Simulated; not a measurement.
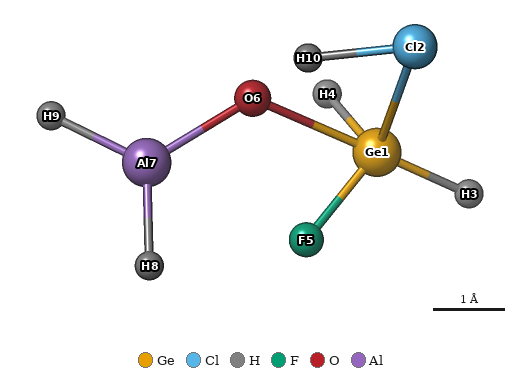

The input geometry (ball-and-stick view, seen at a tilt; atoms are numbered from 1 in the order of the input). Sticks mark near contacts. Bond lengths as drawn: Al–H 1.56 Å, Al–O 1.78 Å, Cl–Ge 2.57 Å, Cl–H 1.59 Å, F–Ge 1.68 Å, Ge–H 1.55 Å and Ge–O 2.07 Å.

**AlGeH$_{5}$ClOF: geometry relaxation (part 1 of 2)**

- system: AlGeH$_{5}$ClOF
- method: RKS B3LYP-D4/def2-SVP

The input holds or restrains some coordinates. It belongs to a series of runs on one base structure; here: pulled along the bonds that form and break, towards end A. Figures and captions count atoms from 1; the log counts them from 0 in places.

### Input file
```yaml
crystal:
  periodic: [false, false, false]
  atoms:
    - { symbol: Ge, position_ang: [0.0, 0.0, 0.0] }
    - { symbol: Cl, position_ang: [0.0, 0.0, 2.57] }
    - { symbol: H, position_ang: [1.4616, 0.0, -0.5162] }
    - { symbol: H, position_ang: [-0.73, 1.2648, -0.5162] }
    - { symbol: F, position_ang: [-0.7913, -1.3709, -0.5594] }
    - { symbol: O, position_ang: [-1.9644, 0.0, 0.6527] }
    - { symbol: Al, position_ang: [-3.2781, -0.9643, -0.0632] }
    - { symbol: H, position_ang: [-3.009, -2.4314, -0.5204] }
    - { symbol: H, position_ang: [-4.6987, -0.3425, -0.2335] }
    - { symbol: H, position_ang: [-1.4056, 0.0, 1.8227] }
basis:
  gaussian: { orbitals: def2-SVP }
hamiltonian:
  xc: b3lyp
  dispersion: d4
relax:
  f_tol: 0.15
  max_steps: 25
  restrain:
    - { distance: [0, 5], at: 2.97, k: 30.0 }
    - { distance: [9, 1], at: 2.57, k: 30.0 }
    - { distance: [0, 1], at: 2.22, k: 30.0 }
    - { distance: [9, 5], at: 1.01, k: 30.0 }
```

Run as:
```bash
dft run input.yaml --threads 4 --pin off --max-ram 5120MiB --backend cpu --events-out ev --progress --plain --runs-dir out
```

### What the program printed
```
The last accepted step is kept in [file] (removed where the run ends without a failure and the disk answers)
Engine: dft, aarch64-unknown-linux-gnu
Functional definition: B3LYP
  parameter a0 = 0.2
  parameter ax = 0.72
  parameter ac = 0.81
  exchange = (1 - a0 - ax)*slater_x + ax*b88_x + a0*exact_x
  correlation = (1 - ac)*vwn_rpa_c + ac*lyp_c
1233 factors; integrals over basis functions are off by at most 4.8e-4 eV
mean field evaluation 1: about -80460.7961 eV, gradient 6.7e1 eV
mean field evaluation 2: about -80377.1383 eV, gradient 1.8e2 eV
mean field evaluation 4: about -80468.2892 eV, gradient 1.5e1 eV
mean field evaluation 8: about -80468.6845 eV, gradient 3.8e-1 eV
mean field evaluation 16: about -80468.6849 eV, gradient 4.6e-5 eV
mean field -80468.68488572 eV, -2957.1696259164 hartree, gradient 4.6e-5 eV, S^2 0.000000; 0 other end points of the search recorded, 0 dependent functions left out
the calculation of the forces begins
reference -80468.68518003 eV, -2957.1696367323 hartree; 42, 42 occupied and 79, 79 virtual orbitals, 1233 factors
relax step   1: F+E_penalty+E_count = -80469.08379217 eV  Δ(F+E_penalty+E_count) = +0.000e0 eV  max|allowed force component| = 3.942e0 eV/Å  E_restraint = 29.56962850 eV  max|allowed force component, restraints' pulls added| = 3.128e1 eV/Å  Δτ_max = 0.0000 Å  (28 SCF iters, accepted)
  distance Ge 0 - O 5 = 2.0700 Å
  distance H 9 - Cl 1 = 1.5919 Å
  distance Ge 0 - Cl 1 = 2.5700 Å
  distance H 9 - O 5 = 1.2966 Å
these checks for a lower state are left out or cut short: starts, cluster_reference, orbital_swaps, neighbouring_geometries, increment
1233 factors; integrals over basis functions are off by at most 4.5e-4 eV
mean field -80469.77467072 eV, -2957.2096747768 hartree, gradient 1.4e-5 eV, S^2 0.000000; 0 other end points of the search recorded, 0 dependent functions left out
[... from here on the field's lines of each further geometry are left out, up to the last ...]
relax step   2: F+E_penalty+E_count = -80470.16624070 eV  Δ(F+E_penalty+E_count) = -1.082e0 eV  max|allowed force component| = 4.043e0 eV/Å  E_restraint = 13.82668983 eV  max|allowed force component, restraints' pulls added| = 2.170e1 eV/Å  Δτ_max = 0.1949 Å  (34 SCF iters, accepted)
relax step   3: F+E_penalty+E_count = -80470.72188919 eV  Δ(F+E_penalty+E_count) = -5.556e-1 eV  max|allowed force component| = 4.351e0 eV/Å  E_restraint = 4.59524907 eV  max|allowed force component, restraints' pulls added| = 1.219e1 eV/Å  Δτ_max = 0.1947 Å  (30 SCF iters, accepted)
relax step   4: F+E_penalty+E_count = -80471.18648468 eV  Δ(F+E_penalty+E_count) = -4.646e-1 eV  max|allowed force component| = 3.250e0 eV/Å  E_restraint = 0.56310916 eV  max|allowed force component, restraints' pulls added| = 5.245e0 eV/Å  Δτ_max = 0.1950 Å  (30 SCF iters, accepted)
relax step   5: F+E_penalty+E_count = -80471.59329153 eV  Δ(F+E_penalty+E_count) = -4.068e-1 eV  max|allowed force component| = 1.497e0 eV/Å  E_restraint = 0.04929849 eV  max|allowed force component, restraints' pulls added| = 2.373e0 eV/Å  Δτ_max = 0.1945 Å  (30 SCF iters, accepted)
relax step   6: F+E_penalty+E_count = -80471.77321042 eV  Δ(F+E_penalty+E_count) = -1.799e-1 eV  max|allowed force component| = 7.812e-1 eV/Å  E_restraint = 0.03742057 eV  max|allowed force component, restraints' pulls added| = 1.356e0 eV/Å  Δτ_max = 0.1991 Å  (29 SCF iters, accepted)
relax step   7: F+E_penalty+E_count = -80471.88031835 eV  Δ(F+E_penalty+E_count) = -1.071e-1 eV  max|allowed force component| = 9.321e-1 eV/Å  E_restraint = 0.01927825 eV  max|allowed force component, restraints' pulls added| = 3.144e-1 eV/Å  Δτ_max = 0.1954 Å  (29 SCF iters, accepted)
relax step   8: F+E_penalty+E_count = -80471.96860407 eV  Δ(F+E_penalty+E_count) = -8.829e-2 eV  max|allowed force component| = 1.153e0 eV/Å  E_restraint = 0.01772605 eV  max|allowed force component, restraints' pulls added| = 4.797e-1 eV/Å  Δτ_max = 0.1981 Å  (28 SCF iters, accepted)
relax step   9: F+E_penalty+E_count = -80472.05743615 eV  Δ(F+E_penalty+E_count) = -8.883e-2 eV  max|allowed force component| = 1.290e0 eV/Å  E_restraint = 0.01536921 eV  max|allowed force component, restraints' pulls added| = 5.360e-1 eV/Å  Δτ_max = 0.2000 Å  (29 SCF iters, accepted)
relax step  10: F+E_penalty+E_count = -80472.20966024 eV  Δ(F+E_penalty+E_count) = -1.522e-1 eV  max|allowed force component| = 1.018e0 eV/Å  E_restraint = 0.01325151 eV  max|allowed force component, restraints' pulls added| = 4.513e-1 eV/Å  Δτ_max = 0.1962 Å  (30 SCF iters, accepted)
relax step  11: F+E_penalty+E_count = -80472.35188183 eV  Δ(F+E_penalty+E_count) = -1.422e-1 eV  max|allowed force component| = 8.029e-1 eV/Å  E_restraint = 0.01821365 eV  max|allowed force component, restraints' pulls added| = 2.404e-1 eV/Å  Δτ_max = 0.1951 Å  (30 SCF iters, accepted)
relax step  12: F+E_penalty+E_count = -80472.38177479 eV  Δ(F+E_penalty+E_count) = -2.989e-2 eV  max|allowed force component| = 7.514e-1 eV/Å  E_restraint = 0.02102634 eV  max|allowed force component, restraints' pulls added| = 6.655e-1 eV/Å  Δτ_max = 0.1950 Å  (30 SCF iters, accepted)
relax step  13: F+E_penalty+E_count = -80472.37074872 eV  Δ(F+E_penalty+E_count) = +1.103e-2 eV  max|allowed force component| = 9.542e-1 eV/Å  E_restraint = 0.01794685 eV  max|allowed force component, restraints' pulls added| = 8.610e-1 eV/Å  Δτ_max = 0.2000 Å  (29 SCF iters, rejected (line search))
relax step  14: F+E_penalty+E_count = -80472.41893944 eV  Δ(F+E_penalty+E_count) = -3.716e-2 eV  max|allowed force component| = 7.851e-1 eV/Å  E_restraint = 0.02182011 eV  max|allowed force component, restraints' pulls added| = 2.372e-1 eV/Å  Δτ_max = 0.0958 Å  (29 SCF iters, accepted)
the calculation of the forces begins
reference -80472.02252255 eV, -2957.2922818079 hartree; 42, 42 occupied and 79, 79 virtual orbitals, 1234 factors
relax step  15: F+E_penalty+E_count = -80472.42353028 eV  Δ(F+E_penalty+E_count) = -4.591e-3 eV  max|allowed force component| = 7.062e-1 eV/Å  E_restraint = 0.02143211 eV  max|allowed force component, restraints' pulls added| = 1.312e-1 eV/Å  Δτ_max = 0.0925 Å  (29 SCF iters, accepted)
  distance Ge 0 - O 5 = 2.9608 Å
  distance H 9 - Cl 1 = 2.5724 Å
  distance Ge 0 - Cl 1 = 2.1967 Å
  distance H 9 - O 5 = 0.9818 Å
1234 factors; integrals over basis functions are off by at most 6.3e-4 eV
mean field evaluation 128: about -80472.0222 eV, gradient 4.2e-3 eV
```

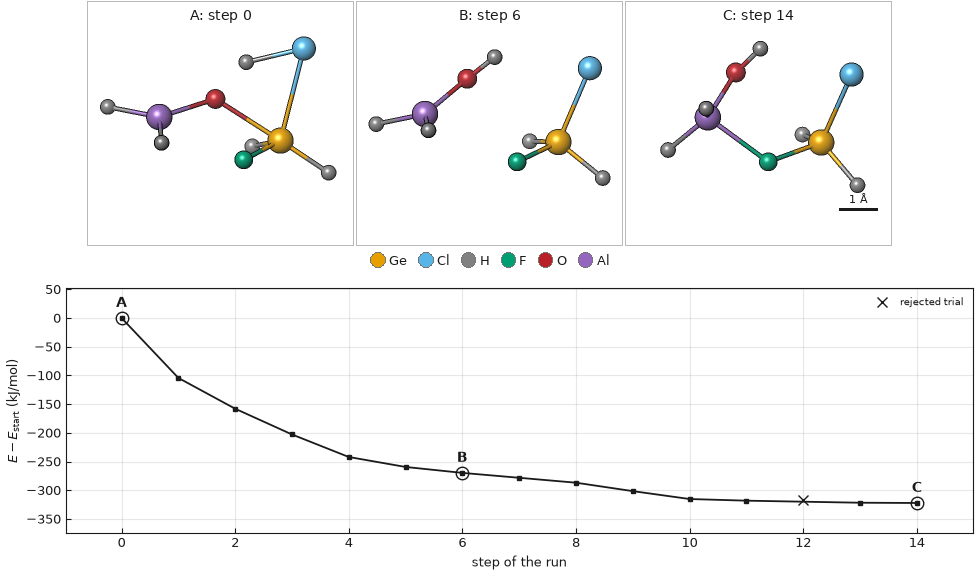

Frames of the restrained relaxation (ball-and-stick view, seen at a tilt) above the curves, on which the letters mark them (the first geometry is step 0 here and step 1 in the log).

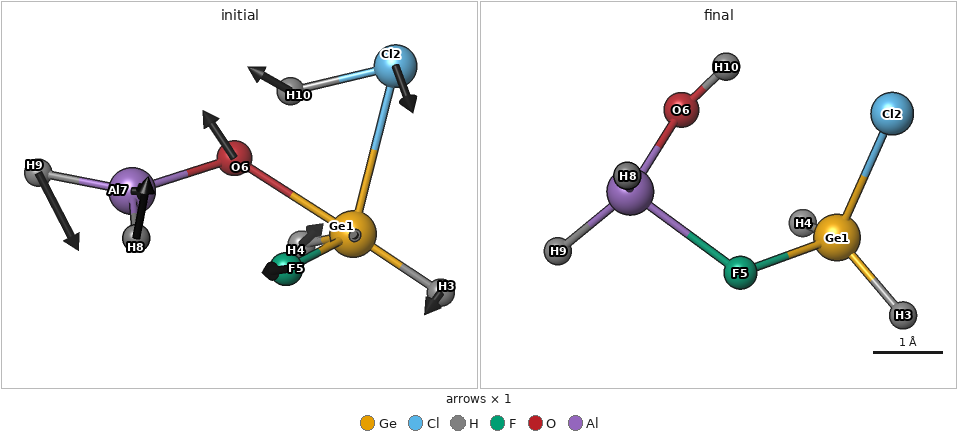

Before (left) and after (right) the restrained relaxation, at one scale (ball-and-stick view, seen at a tilt). The black arrows give the displacements, at true length. The largest move after the best rigid fit is that of H9, 1.30 Å. By element the largest moves are H 1.30 Å, O 0.86 Å, Cl 0.83 Å, F 0.57 Å, Al 0.30 Å, Ge 0.22 Å. Among the contacts that change: Cl2–H10 1.592 → 2.572 Å, Ge1–O6 2.070 → 2.961 Å, F5–Al7 2.568 → 2.015 Å, Ge1–Cl2 2.570 → 2.197 Å. New bonds form: O6–H10 (1.30 → 0.98 Å). Bonds break: Ge1–O6 (2.07 → 2.96 Å). Among the angles that change: H3–Ge1–H4 109.5° → 119.5°, H3–Ge1–F5 109.5° → 100.1°, O6–Al7–H9 120.0° → 112.1°. After 14 geometry steps the energy has fallen by 322.2 kJ/mol. Largest force component: 3.9 eV/Å at the start, 0.71 eV/Å at the end. The line search rejected the trial step at point 12 (counted from 0) and went back. (Atoms are counted from 1 in the order of the input.)

```
mean field -80472.02223489 eV, -2957.2922712364 hartree, gradient 7.8e-6 eV, S^2 0.000000; 1 other end points of the search recorded, 0 dependent functions left out
the calculation of the forces begins
reference -80472.02252255 eV, -2957.2922818079 hartree; 42, 42 occupied and 79, 79 virtual orbitals, 1234 factors
Total energy: -80472.42381794 eV, -2957.3070291414 hartree
Atom 0 at     0.076584     0.211801    -0.026528 Å, force    -0.128290    -0.206967     0.640458 eV/Å
Atom 1 at     0.419260    -0.480027     2.030018 Å, force     0.019532     0.188816    -0.618191 eV/Å
Atom 2 at     1.319948    -0.131415    -0.848388 Å, force     0.010384    -0.008314    -0.009787 eV/Å
Atom 3 at    -0.510753     1.613873    -0.107117 Å, force     0.002391    -0.012987     0.026579 eV/Å
Atom 4 at    -1.125487    -0.938138    -0.771930 Å, force     0.032188     0.023499     0.042203 eV/Å
Atom 5 at    -2.611656     0.118593     1.210864 Å, force     0.706219    -0.199921     0.610215 eV/Å
Atom 6 at    -2.991557    -1.064813    -0.022865 Å, force    -0.039859     0.038762    -0.061972 eV/Å
Atom 7 at    -3.042530    -2.602697     0.364763 Å, force     0.010232    -0.004059     0.022641 eV/Å
Atom 8 at    -3.819254    -0.435620    -1.220038 Å, force     0.006004    -0.030567     0.012418 eV/Å
Atom 9 at    -2.130057    -0.135856     2.027721 Å, force    -0.618800     0.211737    -0.664567 eV/Å
Dipole moment:     0.934501     0.369089    -0.081558 e Å
```

### Trajectory as extended XYZ (Å, eV, eV/Å), 15 frames, from step=1 to step=15
```
10
Properties=species:S:1:pos:R:3:forces:R:3 step=1 energy=-80469.08379
Ge    0.0000    0.0000    0.0000   -0.8740   3.0558   0.7197
Cl    0.0000    0.0000    2.5700    0.5859  -0.0180  -0.9378
H     1.4616    0.0000   -0.5162    0.2257  -0.5800   0.6566
H    -0.7300    1.2648   -0.5162    1.0945   0.4100  -0.2973
F    -0.7913   -1.3709   -0.5594    1.0345  -3.4950  -2.4014
O    -1.9644    0.0000    0.6527   -0.9927   0.3470   3.9422
Al   -3.2781   -0.9643   -0.0632    1.0060   0.2107   0.5298
H    -3.0090   -2.4314   -0.5204   -0.2062  -0.2980   0.0113
H    -4.6987   -0.3425   -0.2335   -0.2061   0.3215   0.0113
H    -1.4056    0.0000    1.8227   -1.6676   0.0461  -2.2343
```

Time and hardware: the B3LYP-D4/def2-SVP relaxation behind this (10 atoms in its input) took 45 s of wall time on 4 threads of Arm Neoverse V1, with a peak memory of 0.33 GiB. The host was shared, and the program was a development build.
